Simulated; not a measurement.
# Nudged elastic band of CH$_{5}$BClF$_{2}$N (part 1 of 2)

The run: nudged elastic band of CH$_{5}$BClF$_{2}$N. Method and program: RKS PBE-D4/def2-SVP.

It belongs to a series of runs on one base structure; here: band between the two ends. Figures and captions count atoms from 1; the log counts them from 0 in places.

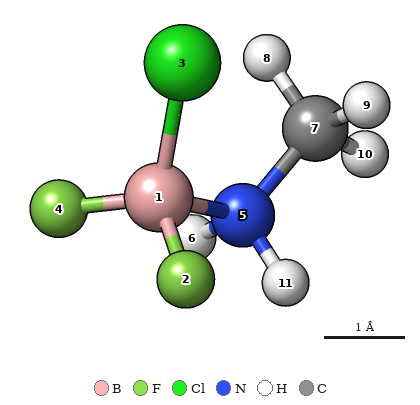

*The starting structure (ball-and-stick view, seen at a tilt; atoms are numbered from 1 in the order of the input).*

Bond lengths as drawn: B–Cl 1.85 Å, B–F 1.38 Å, B–N 1.69 Å, C–H 1.10 to 1.11 Å, C–N 1.48 Å and H–N 1.03 Å.

### Input file
```yaml
crystal:
  periodic: [false, false, false]
  atoms:
    - { symbol: B, position_ang: [0.075383, -0.204313, 0.05761] }
    - { symbol: F, position_ang: [-0.529567, 0.787923, 0.802002] }
    - { symbol: Cl, position_ang: [1.745568, 0.268114, -0.577207] }
    - { symbol: F, position_ang: [-0.743081, -0.750114, -0.909594] }
    - { symbol: "N", position_ang: [0.262415, -1.462821, 1.168149] }
    - { symbol: H, position_ang: [-0.387335, -2.185015, 0.820015] }
    - { symbol: C, position_ang: [1.597786, -2.039591, 1.437064] }
    - { symbol: H, position_ang: [2.014501, -2.432084, 0.491661] }
    - { symbol: H, position_ang: [2.269346, -1.234092, 1.784853] }
    - { symbol: H, position_ang: [1.536996, -2.846577, 2.194173] }
    - { symbol: H, position_ang: [-0.157611, -1.088231, 2.032973] }
basis:
  gaussian: { orbitals: def2-SVP }
hamiltonian:
  xc: pbe
  dispersion: d4
neb:
  order_check: false
  images: 7
  f_tol: 0.05
  max_iterations: 60
  final_atoms:
    - { symbol: B, position_ang: [0.33423982, -0.6313356, -0.34066499] }
    - { symbol: F, position_ang: [-0.63519934, 0.39800712, 2.12727019] }
    - { symbol: Cl, position_ang: [1.68170774, 0.46767612, -0.64752609] }
    - { symbol: F, position_ang: [-0.7836016, -0.51789234, -1.06356721] }
    - { symbol: "N", position_ang: [0.40869017, -1.64561335, 0.65467817] }
    - { symbol: H, position_ang: [-0.34873107, -2.33694863, 0.6356261] }
    - { symbol: C, position_ang: [1.59625512, -2.0518707, 1.39980627] }
    - { symbol: H, position_ang: [2.06778386, -2.95842374, 0.96357371] }
    - { symbol: H, position_ang: [2.33744606, -1.23182376, 1.37037862] }
    - { symbol: H, position_ang: [1.3513594, -2.26159161, 2.46105055] }
    - { symbol: H, position_ang: [-0.32554917, -0.41698448, 1.74107367] }
  initial_path:
    images:
      - { positions_ang: [[0.075383, -0.204313, 0.05761], [-0.529567, 0.787923, 0.802002], [1.745568, 0.268114, -0.577207], [-0.743081, -0.750114, -0.909594], [0.262415, -1.462821, 1.168149], [-0.387335, -2.185015, 0.820015], [1.597786, -2.039591, 1.437064], [2.014501, -2.432084, 0.491661], [2.269346, -1.234092, 1.784853], [1.536996, -2.846577, 2.194173], [-0.157611, -1.088231, 2.032973]] }
      - { positions_ang: [[0.04402479, -0.15474725, 0.05195695], [-0.43511854, 0.55998285, 1.02593401], [1.71121029, 0.24968663, -0.62876069], [-0.84390462, -0.57638611, -0.85680562], [0.30982453, -1.52619706, 1.00871419], [-0.2949445, -2.27782755, 0.63656532], [1.57399779, -2.00730177, 1.46284967], [1.97473497, -2.56467291, 0.74631248], [2.29015633, -1.23291176, 1.67018581], [1.42628436, -2.55647658, 2.28256151], [-0.0718644, -1.0999495, 1.90218538]] }
      - { positions_ang: [[0.01266659, -0.1051815, 0.0463039], [-0.34067009, 0.3320427, 1.24986602], [1.67685257, 0.23125927, -0.68031438], [-0.94472824, -0.40265822, -0.80401724], [0.35723406, -1.58957312, 0.84927937], [-0.202554, -2.37064009, 0.45311564], [1.55020958, -1.97501253, 1.48863534], [1.93496895, -2.69726182, 1.00096395], [2.31096666, -1.23173153, 1.55551861], [1.31557272, -2.26637616, 2.37095002], [0.01388219, -1.11166799, 1.77139776]] }
      - { positions_ang: [[-0.01869162, -0.05561576, 0.04065086], [-0.24622163, 0.10410255, 1.47379802], [1.64249486, 0.2128319, -0.73186808], [-1.04555185, -0.22893033, -0.75122886], [0.40464358, -1.65294918, 0.68984456], [-0.1101635, -2.46345264, 0.26966596], [1.52642137, -1.9427233, 1.51442101], [1.89520292, -2.82985073, 1.25561543], [2.33177699, -1.23055129, 1.44085142], [1.20486108, -1.97627573, 2.45933853], [0.09962879, -1.12338649, 1.64061014]] }
      - { positions_ang: [[-0.05004982, -0.00605001, 0.03499781], [-0.15177317, -0.1238376, 1.69773003], [1.60813714, 0.19440453, -0.78342177], [-1.14637547, -0.05520245, -0.69844047], [0.45205311, -1.71632524, 0.53040974], [-0.017773, -2.55626518, 0.08621627], [1.50263316, -1.91043406, 1.54020668], [1.8554369, -2.96243964, 1.51026691], [2.35258732, -1.22937106, 1.32618422], [1.09414945, -1.68617531, 2.54772704], [0.18537539, -1.13510498, 1.50982252]] }
      - { positions_ang: [[0.04602259, -0.16237141, -0.05891789], [-0.27262971, 0.00662358, 1.80511507], [1.62652979, 0.26272243, -0.74944785], [-1.055682, -0.17087492, -0.78972216], [0.44121238, -1.69864727, 0.56147685], [-0.10051252, -2.50143605, 0.22356873], [1.52603865, -1.94579322, 1.50510658], [1.90852364, -2.96143566, 1.37359361], [2.348802, -1.22998424, 1.33723282], [1.15845193, -1.83002939, 2.52605792], [0.05764425, -0.95557486, 1.56763531]] }
      - { positions_ang: [[0.142095, -0.31869281, -0.15283359], [-0.39348626, 0.13708476, 1.91250011], [1.64492244, 0.33104033, -0.71547393], [-0.96498853, -0.28654739, -0.88100384], [0.43037164, -1.6809693, 0.59254395], [-0.18325204, -2.44660691, 0.36092119], [1.54944414, -1.98115238, 1.47000648], [1.96161038, -2.96043169, 1.23692031], [2.34501669, -1.23059741, 1.34828142], [1.22275442, -1.97388346, 2.5043888], [-0.07008689, -0.77604473, 1.6254481]] }
      - { positions_ang: [[0.23816741, -0.4750142, -0.24674929], [-0.5143428, 0.26754594, 2.01988515], [1.66331509, 0.39935822, -0.68150001], [-0.87429507, -0.40221987, -0.97228552], [0.4195309, -1.66329132, 0.62361106], [-0.26599155, -2.39177777, 0.49827364], [1.57284963, -2.01651154, 1.43490638], [2.01469712, -2.95942771, 1.10024701], [2.34123138, -1.23121059, 1.35933002], [1.28705691, -2.11773754, 2.48271968], [-0.19781803, -0.59651461, 1.68326088]] }
      - { positions_ang: [[0.33423982, -0.6313356, -0.34066499], [-0.63519934, 0.39800712, 2.12727019], [1.68170774, 0.46767612, -0.64752609], [-0.7836016, -0.51789234, -1.06356721], [0.40869017, -1.64561335, 0.65467817], [-0.34873107, -2.33694863, 0.6356261], [1.59625512, -2.0518707, 1.39980627], [2.06778386, -2.95842374, 0.96357371], [2.33744606, -1.23182376, 1.37037862], [1.3513594, -2.26159161, 2.46105055], [-0.32554917, -0.41698448, 1.74107367]] }
```

Hardware: 4 threads of Arm Neoverse V1, 24 GiB of memory available, shared host.

Run as:
```bash
dft run input.yaml --threads 4 --pin off --max-ram 5120MiB --backend cpu --events-out ev --progress --plain --runs-dir out
```

### The program's output
```
Engine: dft, aarch64-unknown-linux-gnu
Functional definition: PBE
  parameter kappa = 0.804
  parameter beta = 0.06672455060314922
  exchange = pbe_x(kappa = kappa, mu = beta*pi^2/3)
  correlation = pbe_c(beta = beta)
1265 factors; their error is unknown
mean field evaluation 1: about -21214.1681 eV, gradient 6.0e1 eV
mean field evaluation 2: about -21204.4719 eV, gradient 9.3e1 eV
mean field evaluation 4: about -21221.2289 eV, gradient 2.9e0 eV
mean field evaluation 8: about -21221.2442 eV, gradient 6.5e-2 eV
mean field evaluation 16: about -21221.1761 eV, gradient 2.7e-4 eV
mean field -21221.17609522 eV, -779.8638372696 hartree, gradient 5.2e-5 eV, S^2 0.000000; 0 other end points of the search recorded, 0 dependent functions left out
the calculation of the forces begins
reference -21221.17612853 eV, -779.8638384936 hartree; 29, 29 occupied and 84, 84 virtual orbitals, 1265 factors
1265 factors; their error is unknown
mean field evaluation 32: about -21219.9932 eV, gradient 1.9e-3 eV
mean field -21219.99322669 eV, -779.8203676529 hartree, gradient 2.1e-5 eV, S^2 0.000000; 0 other end points of the search recorded, 0 dependent functions left out
[... from here on the field's lines of each further geometry are left out, up to the last ...]
NEB iter   1: max|band force component| = 7.165e0 eV/Å  barrier→ = 5.0901 eV  barrier← = 3.8995 eV  Δτ_max = 0.2000 Å  (258 SCF iters)
NEB iter   2: max|band force component| = 4.540e0 eV/Å  barrier→ = 3.6522 eV  barrier← = 2.4616 eV  Δτ_max = 0.1994 Å  (244 SCF iters)
NEB iter   3: max|band force component| = 3.431e0 eV/Å  barrier→ = 2.0128 eV  barrier← = 0.8222 eV  Δτ_max = 0.2000 Å  (221 SCF iters)
NEB iter   4: max|band force component| = 2.673e0 eV/Å  barrier→ = 1.6848 eV  barrier← = 0.4942 eV  Δτ_max = 0.2000 Å  (210 SCF iters)
NEB iter   5: max|band force component| = 1.941e0 eV/Å  barrier→ = 1.6125 eV  barrier← = 0.4219 eV  Δτ_max = 0.2000 Å  (209 SCF iters)
NEB iter   6: max|band force component| = 1.231e0 eV/Å  barrier→ = 1.5305 eV  barrier← = 0.3399 eV  Δτ_max = 0.2000 Å  (212 SCF iters)
NEB iter   7: max|band force component| = 6.419e-1 eV/Å  barrier→ = 1.5468 eV  barrier← = 0.3562 eV  Δτ_max = 0.2000 Å  (210 SCF iters)
NEB iter   8: max|band force component| = 9.110e-1 eV/Å  barrier→ = 1.4838 eV  barrier← = 0.2932 eV  Δτ_max = 0.1010 Å  (217 SCF iters)
NEB iter   9: max|band force component| = 4.225e-1 eV/Å  barrier→ = 1.4167 eV  barrier← = 0.2261 eV  CI = image 6  Δτ_max = 0.1995 Å  (203 SCF iters)
NEB iter  10: max|band force component| = 8.398e-1 eV/Å  barrier→ = 1.5547 eV  barrier← = 0.3641 eV  CI = image 6  Δτ_max = 0.0993 Å  (208 SCF iters)
NEB iter  11: max|band force component| = 2.756e-1 eV/Å  barrier→ = 1.4840 eV  barrier← = 0.2934 eV  CI = image 6  Δτ_max = 0.1343 Å  (203 SCF iters)
NEB iter  12: max|band force component| = 3.017e-1 eV/Å  barrier→ = 1.4719 eV  barrier← = 0.2813 eV  CI = image 6  Δτ_max = 0.0642 Å  (202 SCF iters)
NEB iter  13: max|band force component| = 1.874e-1 eV/Å  barrier→ = 1.4678 eV  barrier← = 0.2772 eV  CI = image 6  Δτ_max = 0.0675 Å  (205 SCF iters)
NEB iter  14: max|band force component| = 2.599e-1 eV/Å  barrier→ = 1.4656 eV  barrier← = 0.2750 eV  CI = image 6  Δτ_max = 0.1345 Å  (205 SCF iters)
NEB iter  15: max|band force component| = 3.995e-1 eV/Å  barrier→ = 1.4646 eV  barrier← = 0.2740 eV  CI = image 6  Δτ_max = 0.1248 Å  (200 SCF iters)
NEB iter  16: max|band force component| = 3.891e-1 eV/Å  barrier→ = 1.4633 eV  barrier← = 0.2727 eV  CI = image 6  Δτ_max = 0.1335 Å  (201 SCF iters)
NEB iter  17: max|band force component| = 1.036e0 eV/Å  barrier→ = 1.4625 eV  barrier← = 0.2719 eV  CI = image 6  Δτ_max = 0.0673 Å  (207 SCF iters)
NEB iter  18: max|band force component| = 7.585e-2 eV/Å  barrier→ = 1.4623 eV  barrier← = 0.2717 eV  CI = image 6  Δτ_max = 0.1342 Å  (207 SCF iters)
NEB iter  19: max|band force component| = 3.590e-1 eV/Å  barrier→ = 1.4622 eV  barrier← = 0.2716 eV  CI = image 6  Δτ_max = 0.0671 Å  (213 SCF iters)
NEB iter  20: max|band force component| = 1.004e-1 eV/Å  barrier→ = 1.4622 eV  barrier← = 0.2716 eV  CI = image 6  Δτ_max = 0.1294 Å  (184 SCF iters)
NEB iter  21: max|band force component| = 6.610e-2 eV/Å  barrier→ = 1.4622 eV  barrier← = 0.2716 eV  CI = image 6  Δτ_max = 0.0614 Å  (165 SCF iters)
the calculation of the forces begins
reference -21219.97262748 eV, -779.8196106459 hartree; 29, 29 occupied and 84, 84 virtual orbitals, 1265 factors
1265 factors; their error is unknown
mean field evaluation 1344: about -21219.7158 eV, gradient 2.6e-3 eV
mean field -21219.71581246 eV, -779.8101728681 hartree, gradient 1.5e-5 eV, S^2 0.000000; 1 other end points of the search recorded, 0 dependent functions left out
the calculation of the forces begins
reference -21219.71584494 eV, -779.8101740614 hartree; 29, 29 occupied and 84, 84 virtual orbitals, 1265 factors
NEB iter  22: max|band force component| = 9.868e-3 eV/Å  barrier→ = 1.4622 eV  barrier← = 0.2716 eV  CI = image 6  Δτ_max = 0.0000 Å  (369 SCF iters)
```

Timing: the PBE-D4/def2-SVP path search behind this (11 atoms in its input) took 3.1 min on 4 threads of Arm Neoverse V1. The machine was shared with other jobs. The program was a development build.
